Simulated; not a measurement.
| atom | x (Å) | y (Å) | z (Å) |
| --- | --- | --- | --- |
| Al | 0.0000 | 0.0000 | 0.0000 |
| F | 0.0000 | 0.0000 | 1.8100 |

The fields and orbitals are those of the mean-field reference, not of the correlated method; not at a stationary point (largest force 1.8 eV/Å).

Computed with MP2, Gaussian basis.

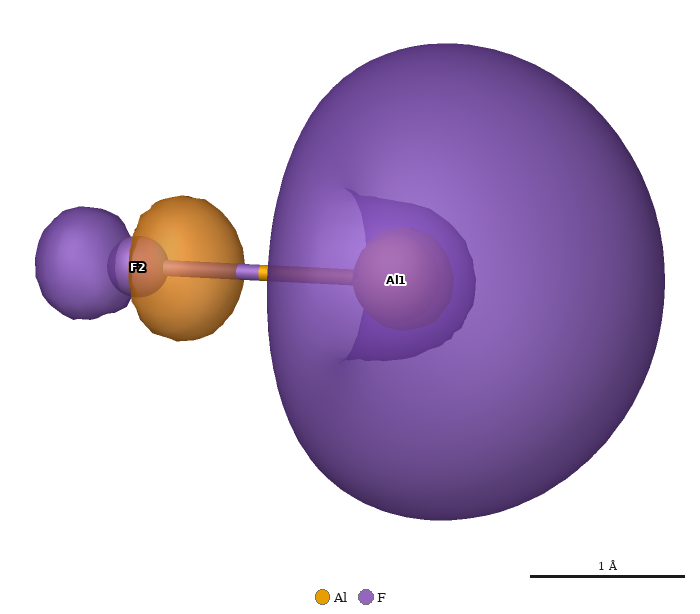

AlF. The HOMO at ±0.15 Å⁻³ᐟ² (orange and purple are the two phases), seen from one side.

### Where does this orbital lie, and at what energy?

By Hirshfeld shares it lies mainly on Al1 (about 95 %) and F2 (about 5 %); it is of σ type. Its energy is −9.53 eV.

The run behind this (2 atoms in its input) took 0.29 s (wall time) on one thread of Arm Neoverse V2. The host was shared, and the program was a development build.
